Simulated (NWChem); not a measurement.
## CH4FGeN (charge +1): single-point calculation

System: CH4FGeN, charge +1, multiplicity 2.
Method: B3LYP/6-31G*, UKS (NWChem 7.3.0).

The geometry is that of the parent species in another charge or spin state. The geometry comes from this level: PBE0-D4/def2-TZVP.

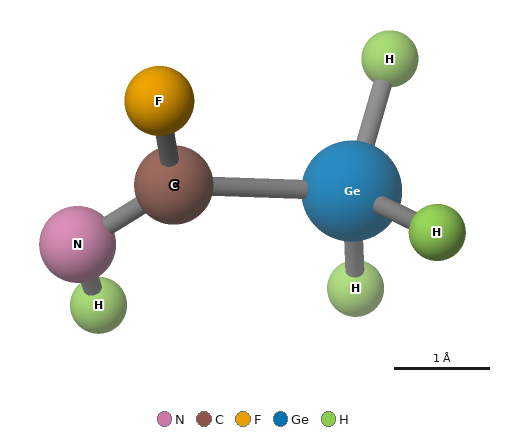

Figure 1. The input geometry (ball-and-stick view, seen at a tilt). Sticks mark near contacts.

### Input
```
start ch4fgen
memory stack 880 mb heap 220 mb global 1100 mb
charge 1

geometry units angstroms noautosym nocenter noautoz
 N        1.895900       0.222300      -0.348500
 C        0.908100       0.027300       0.385600
 F        1.137400      -0.127100       1.702400
 Ge      -1.019900      -0.103800      -0.035500
 H        1.617200       0.325400      -1.319900
 H       -1.766200       1.006900       0.710300
 H       -1.149700       0.071600      -1.553900
 H       -1.530700      -1.479600       0.403700
end

basis "ao basis" spherical bse
 N library 6-31G*
 C library 6-31G*
 F library 6-31G*
 Ge library 6-31G*
 H library 6-31G*
end

dft
 xc b3lyp
 mult 2
 grid xfine
 convergence energy 1e-08
 iterations 100
 mulliken
 print low
end

task dft
```

Command:
```bash
nwchem ch4fgen.nw > ch4fgen.out
```

### The program's output
```
Northwest Computational Chemistry Package (NWChem) 7.3.0
             --------------------------------------------------------

           Job information
           ---------------

    nwchem branch   = 7.3.0
    use scalapack   = T
    input           = ch4fgen.nw
    prefix          = ch4fgen.
    data base       = ./ch4fgen.db
    status          = startup
    nproc           =        1

           Memory information
           ------------------

    heap     =     28835836 doubles =      220.0 Mbytes
    stack    =    115343361 doubles =      880.0 Mbytes
    global   =    144179200 doubles =     1100.0 Mbytes (distinct from heap & stack)
    total    =    288358397 doubles =     2200.0 Mbytes
    verify   = yes
    hardfail = no

           Directory information
           ---------------------

  0 permanent = .
  0 scratch   = .

                                NWChem Input Module
                                -------------------

 Scaling coordinates for geometry "geometry" by  1.889725989
 (inverse scale =  0.529177249)

                             Geometry "geometry" -> ""
                             -------------------------

 Output coordinates in angstroms (scale by  1.889725989 to convert to a.u.)

  No.       Tag          Charge          X              Y              Z
 ---- ---------------- ---------- -------------- -------------- --------------
    1 N                    7.0000     1.89590000     0.22230000    -0.34850000
    2 C                    6.0000     0.90810000     0.02730000     0.38560000
    3 F                    9.0000     1.13740000    -0.12710000     1.70240000
    4 Ge                  32.0000    -1.01990000    -0.10380000    -0.03550000
    5 H                    1.0000     1.61720000     0.32540000    -1.31990000
    6 H                    1.0000    -1.76620000     1.00690000     0.71030000
    7 H                    1.0000    -1.14970000     0.07160000    -1.55390000
    8 H                    1.0000    -1.53070000    -1.47960000     0.40370000

      Atomic Mass
      -----------

      N                 14.003070
      C                 12.000000
      F                 18.998400
      Ge                73.921900
      H                  1.007825

 Effective nuclear repulsion energy (a.u.)     257.9921983117

            Nuclear Dipole moment (a.u.)
            ----------------------------
        X                 Y               Z
 ---------------- ---------------- ----------------
   -12.3015492679    -5.3314839316    23.2434406869

            XYZ format geometry
            -------------------
     8
 geometry
 N                     1.89590000     0.22230000    -0.34850000
 C                     0.90810000     0.02730000     0.38560000
 F                     1.13740000    -0.12710000     1.70240000
 Ge                   -1.01990000    -0.10380000    -0.03550000
 H                     1.61720000     0.32540000    -1.31990000
 H                    -1.76620000     1.00690000     0.71030000
 H                    -1.14970000     0.07160000    -1.55390000
 H                    -1.53070000    -1.47960000     0.40370000

 ==============================================================================
                                internuclear distances
 ------------------------------------------------------------------------------
       center one      |      center two      | atomic units |  angstroms
 ------------------------------------------------------------------------------
    2 C                |   1 N                |     2.35472  |     1.24606
    3 F                |   2 C                |     2.54263  |     1.34550
    4 Ge               |   2 C                |     3.73750  |     1.97780
    5 H                |   1 N                |     1.91965  |     1.01584
    6 H                |   4 Ge               |     2.89494  |     1.53194
    7 H                |   4 Ge               |     2.89884  |     1.53400
    8 H                |   4 Ge               |     2.89482  |     1.53187
 ------------------------------------------------------------------------------
                         number of included internuclear distances:          7
 ==============================================================================

 ==============================================================================
                                 internuclear angles
 ------------------------------------------------------------------------------
        center 1       |       center 2       |       center 3       |  degrees
 ------------------------------------------------------------------------------
    2 C                |   1 N                |   5 H                |   111.21
    1 N                |   2 C                |   3 F                |   117.35
    1 N                |   2 C                |   4 Ge               |   131.13
    3 F                |   2 C                |   4 Ge               |   111.52
    2 C                |   4 Ge               |   6 H                |   108.86
    2 C                |   4 Ge               |   7 H                |   106.60
    2 C                |   4 Ge               |   8 H                |   108.88
    6 H                |   4 Ge               |   7 H                |   110.96
    6 H                |   4 Ge               |   8 H                |   110.43
    7 H                |   4 Ge               |   8 H                |   110.99
 ------------------------------------------------------------------------------
                            number of included internuclear angles:         10
 ==============================================================================

                      Basis "ao basis" -> "" (spherical)
                      -----
  [basis functions not shown]

 Summary of "ao basis" -> "" (spherical)
 ------------------------------------------------------------------------------
       Tag                 Description            Shells   Functions and Types
 ---------------- ------------------------------  ------  ---------------------
 N                           6-31G*                  6       14   3s2p1d
 C                           6-31G*                  6       14   3s2p1d
 F                           6-31G*                  6       14   3s2p1d
 Ge                          6-31G*                 12       32   5s4p3d
 H                           6-31G*                  2        2   2s

                                 NWChem DFT Module
                                 -----------------

  Caching 1-el integrals
   Time after variat. SCF:      0.5

     ---------------------------------------------
      Total Density - Mulliken Population Analysis
     ---------------------------------------------

    Atom       Charge   Shell Charges
 -----------   ------   -------------------------------------------------------
    1 N    7     7.29   2.00  0.87  2.29  0.85  1.25  0.03
    2 C    6     5.02   2.00  0.73  1.46  0.42  0.33  0.08
    3 F    9     9.43   2.00  0.98  3.49  0.99  1.96  0.01
    4 Ge  32    32.46   2.00  2.00  6.00  2.00  6.02  1.47  2.56  0.05  0.19  7.33  2.59  0.24
    5 H    1     0.51   0.38  0.13
    6 H    1     0.75   0.40  0.36
    7 H    1     0.78   0.41  0.37
    8 H    1     0.75   0.40  0.36

     --------------------------------------------
      Spin Density - Mulliken Population Analysis
     --------------------------------------------

    Atom       Charge   Shell Charges
 -----------   ------   -------------------------------------------------------
    1 N    7     0.56   0.00  0.02  0.34  0.03  0.16  0.00
    2 C    6     0.13  -0.00  0.00  0.09  0.03  0.00  0.01
    3 F    9     0.04   0.00  0.00  0.03 -0.00  0.01  0.00
    4 Ge  32     0.21   0.00  0.00  0.00 -0.00 -0.00  0.00  0.18  0.00  0.01  0.00 -0.00  0.01
    5 H    1     0.02   0.02  0.00
    6 H    1     0.02   0.01  0.01
    7 H    1     0.00   0.00  0.00
    8 H    1     0.02   0.01  0.01
   Time prior to 1st pass:      0.5

           Memory utilization after 1st SCF pass:
           Heap Space remaining (MW):        0.00                 130
          Stack Space remaining (MW):      115.34           115342412

   convergence    iter        energy       DeltaE   RMS-Dens  Diis-err    time
 ---------------- ----- ----------------- --------- --------- ---------  ------
 d= 0,ls=0.0,diis     1  -2271.1452126605 -2.53D+03  1.18D-02  1.53D+00     4.4
                                                     1.24D-02  1.52D+00
 d= 0,ls=0.0,diis     2  -2270.7061247504  4.39D-01  8.51D-03  3.33D+00     8.0
                                                     1.03D-02  3.34D+00
 d= 0,ls=0.0,diis     3  -2271.3586090345 -6.52D-01  3.15D-03  2.47D-01    11.7
                                                     3.82D-03  2.28D-01
 d= 0,ls=0.0,diis     4  -2271.4425778395 -8.40D-02  1.08D-03  1.45D-02    15.2
                                                     1.88D-03  1.72D-02
 d= 0,ls=0.0,diis     5  -2271.4443051088 -1.73D-03  6.48D-04  1.55D-02    18.7
                                                     6.83D-04  1.35D-02
  Resetting Diis
 d= 0,ls=0.0,diis     6  -2271.4506878161 -6.38D-03  1.17D-04  7.29D-05    22.8
                                                     1.89D-04  2.18D-05
 d= 0,ls=0.0,diis     7  -2271.4507613322 -7.35D-05  1.14D-04  3.20D-05    27.0
                                                     6.26D-05  9.84D-06
 d= 0,ls=0.0,diis     8  -2271.4507535063  7.83D-06  4.44D-05  4.96D-05    31.1
                                                     8.73D-05  7.63D-05
 d= 0,ls=0.0,diis     9  -2271.4507838841 -3.04D-05  3.25D-05  1.11D-05    35.1
                                                     2.70D-05  3.44D-06
 d= 0,ls=0.0,diis    10  -2271.4507894903 -5.61D-06  3.80D-05  1.81D-06    39.1
                                                     4.76D-05  5.93D-07
 d= 0,ls=0.0,diis    11  -2271.4507923173 -2.83D-06  5.78D-06  1.13D-07    43.1
                                                     6.34D-06  1.25D-07
 d= 0,ls=0.0,diis    12  -2271.4507924160 -9.88D-08  2.27D-06  3.58D-08    47.8
                                                     2.37D-06  3.38D-08
 d= 0,ls=0.0,diis    13  -2271.4507924418 -2.58D-08  1.31D-06  3.46D-09    51.9
                                                     2.01D-06  5.69D-09
 d= 0,ls=0.0,diis    14  -2271.4507924498 -7.96D-09  2.92D-07  7.82D-10    56.4
                                                     5.37D-07  9.87D-10

         Total DFT energy =    -2271.450792449778
      One electron energy =    -3660.228272617689
           Coulomb energy =     1233.753577972104
    Exchange-Corr. energy =     -102.968296115864
 Nuclear repulsion energy =      257.992198311670

 Numeric. integr. density =       56.999999931709

     Total iterative time =     56.0s

     ---------------------------------------------
      Total Density - Mulliken Population Analysis
     ---------------------------------------------

    Atom       Charge   Shell Charges
 -----------   ------   -------------------------------------------------------
    1 N    7     7.25   2.00  0.83  2.38  0.86  1.14  0.03
    2 C    6     5.42   2.00  0.74  1.87  0.40  0.33  0.09
    3 F    9     9.17   2.00  0.95  3.28  1.03  1.90  0.02
    4 Ge  32    31.99   2.00  2.00  6.00  2.00  5.99  1.36  2.27  0.04  0.16  6.85  2.94  0.38
    5 H    1     0.57   0.47  0.09
    6 H    1     0.85   0.47  0.39
    7 H    1     0.89   0.48  0.42
    8 H    1     0.85   0.47  0.39

     --------------------------------------------
      Spin Density - Mulliken Population Analysis
     --------------------------------------------

    Atom       Charge   Shell Charges
 -----------   ------   -------------------------------------------------------
    1 N    7     0.68   0.00  0.04  0.45  0.04  0.16 -0.00
    2 C    6     0.06  -0.00  0.00  0.05  0.03 -0.04  0.01
    3 F    9     0.06   0.00  0.00  0.05 -0.00  0.01 -0.00
    4 Ge  32     0.14  -0.00 -0.00  0.00 -0.00  0.00 -0.00  0.14 -0.00 -0.00  0.00 -0.00  0.01
    5 H    1     0.01   0.02 -0.01
    6 H    1     0.03   0.02  0.01
    7 H    1    -0.01  -0.00 -0.00
    8 H    1     0.03   0.02  0.01

     -------------------------------------------
      Total Density - Lowdin Population Analysis
     -------------------------------------------

    Atom       Charge   Shell Charges
 -----------   ------   -------------------------------------------------------
    1 N    7     6.96   1.99  0.74  2.21  0.55  1.40  0.06
    2 C    6     5.83   1.99  0.56  1.66  0.40  1.03  0.20
    3 F    9     8.98   1.99  0.94  3.14  0.80  2.07  0.04
    4 Ge  32    31.85   2.00  2.00  5.99  1.98  5.90  0.89  1.93  0.31  0.64  6.64  3.08  0.50
    5 H    1     0.67   0.44  0.24
    6 H    1     0.89   0.44  0.45
    7 H    1     0.93   0.45  0.47
    8 H    1     0.89   0.44  0.45

     ------------------------------------------
      Spin Density - Lowdin Population Analysis
     ------------------------------------------

    Atom       Charge   Shell Charges
 -----------   ------   -------------------------------------------------------
    1 N    7     0.67   0.00  0.04  0.43  0.04  0.16 -0.00
    2 C    6     0.08  -0.00  0.00  0.05  0.02 -0.02  0.03
    3 F    9     0.06   0.00  0.00  0.05 -0.00  0.01  0.00
    4 Ge  32     0.14  -0.00 -0.00  0.00 -0.00  0.00 -0.00  0.10 -0.00  0.02  0.00  0.00  0.01
    5 H    1     0.02   0.02 -0.00
    6 H    1     0.02   0.01  0.01
    7 H    1    -0.00  -0.00 -0.00
    8 H    1     0.02   0.01  0.01

     --------------------------
     Expectation value of S2:
     --------------------------
      <S2> =      0.7566 (Exact =     0.7500)

 Task  times  cpu:       56.4s     wall:       56.4s
 Total times  cpu:       56.4s     wall:       56.4s
```

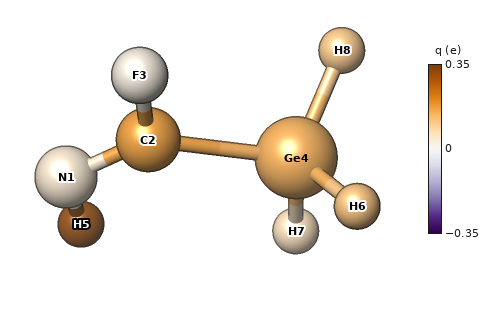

Figure 2. Löwdin charges, as the colour of each atom (ball-and-stick view, seen at a tilt; atoms are numbered from 1 in the order of the input). By element: N +0.04, C +0.17, F +0.02, Ge +0.15 and H +0.07 to +0.33 e.

### Results in brief

- outcome: converged
- total energy: −2271.450792 hartree
- ⟨S²⟩: 0.757
- hardware: 1 thread of Intel Xeon (Granite Rapids), 16 GiB of memory available, shared host
- wall time: 57 s
- peak memory: 0.13 GiB
